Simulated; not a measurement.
A series of calculations on CH₅BN

Part 1: Relaxation

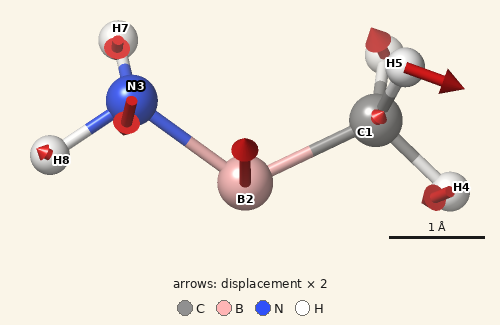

A relaxation of CH5BN (multiplicity 2) (coarse preliminary run). The starting structure is drawn; red arrows show the displacements, magnified 2 times. The two geometries are superimposed by the best rigid fit.

Style: ball-and-stick. Shown at a tilt.

Computed with UKS PBE-D4/def2-SVP. Set-up: force threshold 0.03 eV/Å; at most 250 steps.

Question: What happened in the run?

Answer: The optimiser took 8 steps. The B atom moves most after the best rigid fit: 0.46 Å. Largest moves by element: B 0.46 Å, H 0.33 Å, N 0.33 Å, C 0.09 Å. Some distances before and after: B–N 1.488 → 1.389 Å, H–N 1.068 → 1.030 Å, B–C 1.530 → 1.566 Å, C–H 1.091 → 1.111 Å. Among the angles between lasting bonds that change: B–N–H 110.0° → 123.4°, B–N–H 110.7° → 123.7°, C–B–N 119.0° → 128.1°. Among other motions, groups turn about B–C by about 60°. The run took of the order of 16 core-seconds on a shared host.

Part 2: Relaxation

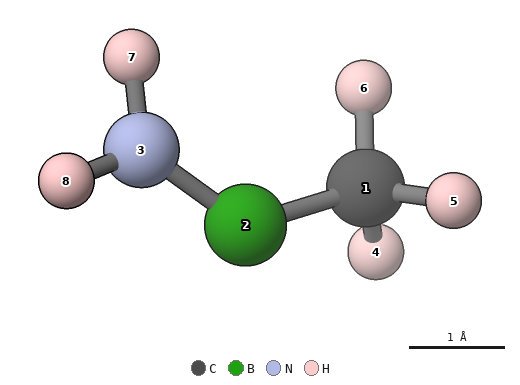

CH5BN (multiplicity 2), before the relaxation. A ball-and-stick model, seen at a tilt.

Computed with an electronic-structure code, UKS PBE0-D4/def2-TZVP.

The input:
```yaml
crystal:
  periodic: [false, false, false]
  atoms:
    - {symbol: C, position_ang: [-0.662001, 0.795789, -0.499131]}
    - {symbol: B, position_ang: [0.035500, -0.605176, -0.437445]}
    - {symbol: N, position_ang: [0.869754, -1.105215, 0.553898]}
    - {symbol: H, position_ang: [-1.764572, 0.680103, -0.567982]}
    - {symbol: H, position_ang: [-0.357686, 1.347579, -1.413696]}
    - {symbol: H, position_ang: [-0.441167, 1.443639, 0.382359]}
    - {symbol: H, position_ang: [1.119295, -0.580144, 1.403921]}
    - {symbol: H, position_ang: [1.292777, -2.033674, 0.522376]}
basis:
  gaussian: {orbitals: def2-TZVP}
magnetization: {spin_polarized: true, initial_magnetization: 1}
hamiltonian: {xc: pbe0, dispersion: d4}
relax: {f_tol: 0.005, max_steps: 200}
```

### Predict the outcome.

The largest move after the best rigid fit is that of H7, 0.032 Å. By element the largest moves are H 0.032 Å, N 0.015 Å, C 0.010 Å, B 0.005 Å. Among the contacts that change: C1–H6 1.116 → 1.099 Å, N3–H7 1.030 → 1.013 Å, C1–H4 1.111 → 1.094 Å, N3–H8 1.021 → 1.005 Å. The energy falls by 0.030 eV in 5 geometry steps. Largest force component: 0.62 eV/Å at the start, 0.004 eV/Å at the end.

Final geometry:

```xyz
8

C    -0.6566    0.7883   -0.4943
B     0.0362   -0.6052   -0.4421
N     0.8600   -1.0943    0.5504
H    -1.7428    0.6763   -0.5600
H    -0.3543    1.3359   -1.3918
H    -0.4324    1.4168    0.3785
H     1.1037   -0.5666    1.3796
H     1.2782   -2.0083    0.5241
```

Part 3: A change

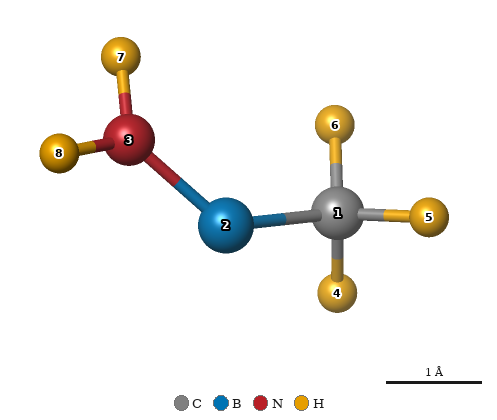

Reference structure: CH5BN (multiplicity 2). Style: ball-and-stick. Shown at a tilt.

Method: UHF-CCSD(T), frozen core/def2-TZVPP.

Now this is done to it. All atoms are moved at random (σ = 0.09 Å) from the PBE0-D4/def2-TZVP minimum.

The input:
```yaml
crystal:
  periodic: [false, false, false]
  atoms:
    - {symbol: C, position_ang: [-0.623803, 0.754404, -0.457643]}
    - {symbol: B, position_ang: [0.101004, -0.574092, -0.428981]}
    - {symbol: N, position_ang: [0.832861, -1.073674, 0.718458]}
    - {symbol: H, position_ang: [-1.632419, 0.766790, -0.635841]}
    - {symbol: H, position_ang: [-0.212678, 1.496248, -1.378957]}
    - {symbol: H, position_ang: [-0.452200, 1.331056, 0.286502]}
    - {symbol: H, position_ang: [1.178353, -0.502233, 1.412936]}
    - {symbol: H, position_ang: [1.289949, -1.990171, 0.588668]}
basis:
  gaussian: {orbitals: def2-TZVPP}
magnetization: {spin_polarized: true, initial_magnetization: 1}
correlation: {method: ccsd_t}
scf: {omitted_lower_state_checks: [cluster_reference]}
output: {forces: true}
```

### Predict the response.

The energy rises by 105.2 kJ/mol. The largest force is 7.3 eV/Å, on C1. The forces point partly back along the displacements (cosine −0.62). At other levels of theory the same distortion costs 106.1 kJ/mol (UKS PBE-D4/def2-TZVPP), 104.6 kJ/mol (UKS r2SCAN-D4/def2-TZVPP), 106.8 kJ/mol (UKS PBE0-D4/def2-TZVPP), 106.0 kJ/mol (UKS wB97M-V/def2-TZVPP). Some distances before and after: C1–H5 1.094 → 1.252 Å, C1–H6 1.099 → 0.957 Å, B2–N3 1.380 → 1.450 Å, C1–H4 1.094 → 1.024 Å. Among the angles between lasting bonds that change: H5–C1–H6 108.0° → 99.0°, B2–C1–H4 110.6° → 119.0°.

The changed structure in the same view:

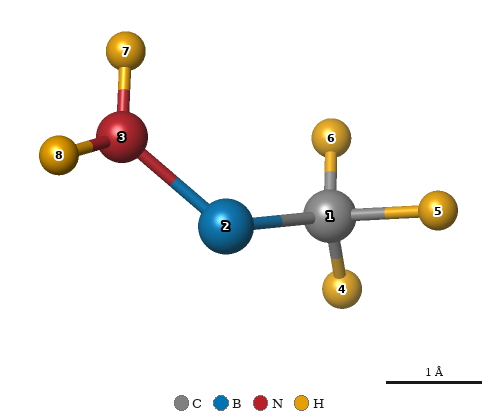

Part 4: A change

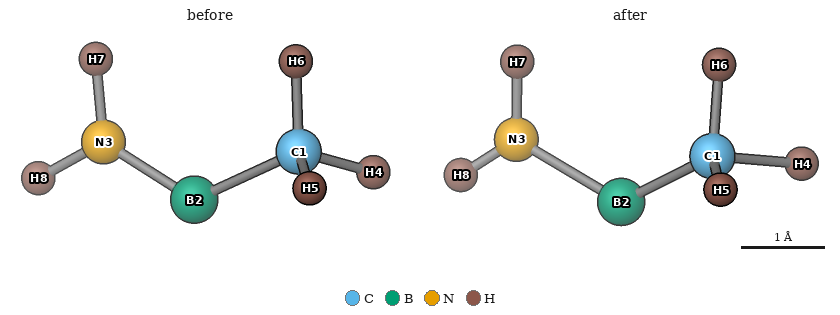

Left: CH5BN (multiplicity 2). Right: the same structure after one change, at the same scale. A ball-and-stick model, seen at a tilt.

All numbers below come from UKS PBE0-D4/def2-TZVPP.

### What distinguishes the right structure from the left one?

All atoms are moved at random (σ = 0.12 Å) from the PBE0-D4/def2-TZVP minimum.

### And its effect?

It costs 270.4 kJ/mol. The largest force is 19 eV/Å, on N3. The forces point partly back along the displacements (cosine −0.57). At other levels of theory the same distortion costs 266.7 kJ/mol (UKS PBE-D4/def2-TZVPP), 266.2 kJ/mol (UKS r2SCAN-D4/def2-TZVPP), 269.9 kJ/mol (UKS wB97M-V/def2-TZVPP), 268.4 kJ/mol (UHF-CCSD(T), frozen core/def2-TZVPP). Some distances before and after: C1–H4 1.094 → 1.312 Å, B2–N3 1.380 → 1.585 Å, N3–H8 1.005 → 0.819 Å, C1–B2 1.557 → 1.461 Å. Bond angles that change, for instance: H4–C1–H6 108.0° → 90.8°, H7–N3–H8 113.3° → 124.5°.

Part 5: Distortion

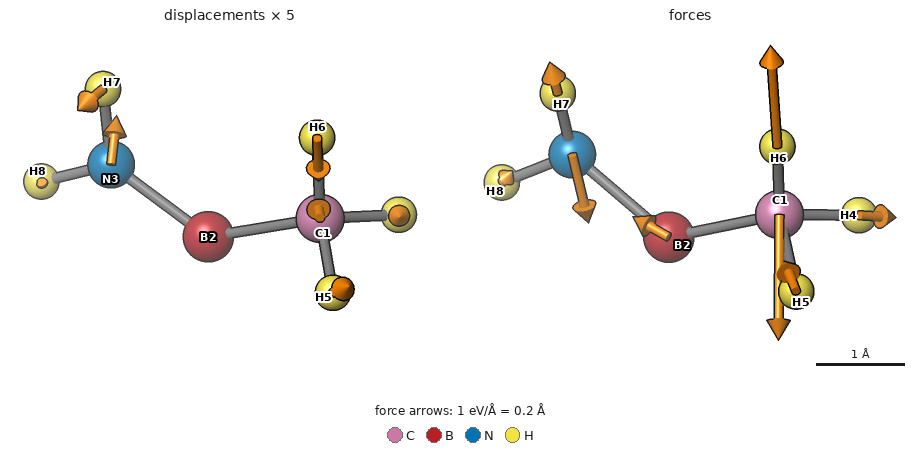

Left: CH5BN (multiplicity 2), with orange arrows for the displacements applied to it. Right: the displaced structure with the computed forces. A ball-and-stick model, seen at a tilt.

Method: UHF-CCSD(T), frozen core/def2-TZVPP.

Q: How do the forces relate to the distortion?

A: All atoms are moved at random (σ = 0.09 Å) from the PBE0-D4/def2-TZVP minimum. It costs 25.1 kcal/mol. The largest force is 7.3 eV/Å, on C1. The forces point partly back along the displacements (cosine −0.62). At other levels of theory the same distortion costs 25.4 kcal/mol (UKS PBE-D4/def2-TZVPP), 25.0 kcal/mol (UKS r2SCAN-D4/def2-TZVPP), 25.5 kcal/mol (UKS PBE0-D4/def2-TZVPP), 25.3 kcal/mol (UKS wB97M-V/def2-TZVPP). Near-neighbour distances before and after: C1–H5 1.094 → 1.252 Å, C1–H6 1.099 → 0.957 Å, B2–N3 1.380 → 1.450 Å, C1–H4 1.094 → 1.024 Å. Among the angles between lasting bonds that change: H5–C1–H6 108.0° → 99.0°, B2–C1–H4 110.6° → 119.0°.
